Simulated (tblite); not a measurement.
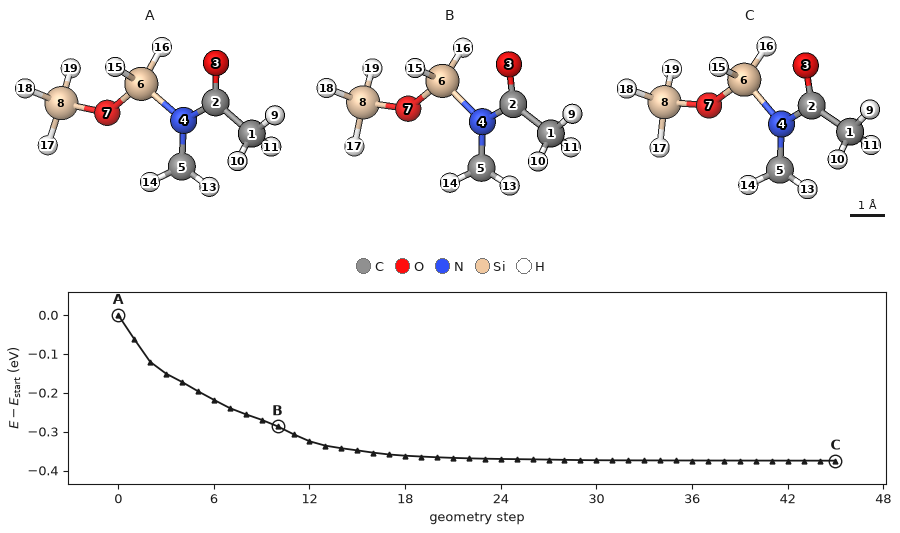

Frames of a relaxation of C3H11NO2Si2, marked on the history of the run. Style: ball-and-stick. Shown at a tilt.

Theory: GFN2-xTB geometry optimisation, gas phase in tblite 0.8.0. 

**Describe the path.**

The largest move after the best rigid fit is that of an H atom, 0.43 Å. Largest moves by element: H 0.43 Å, O 0.40 Å, C 0.20 Å, Si 0.18 Å, N 0.15 Å. Among the contacts that change: O–Si 2.914 → 2.367 Å, C–N 1.384 → 1.330 Å, O–Si 1.659 → 1.616 Å, H–Si 1.495 → 1.452 Å. Among the angles between lasting bonds that change: C–N–Si 116.8° → 104.4°, C–N–Si 116.7° → 128.2°, Si–O–Si 137.2° → 147.5°. Over 45 geometry steps the energy falls by 0.375 eV. The run took 0.41 s on 1 thread of Arm Neoverse V1, on a shared host. From step 0 to 10: an O atom moves most (0.27 Å), energy −0.286 eV. From step 10 to 45: an H atom moves most (0.19 Å), energy −0.088 eV.
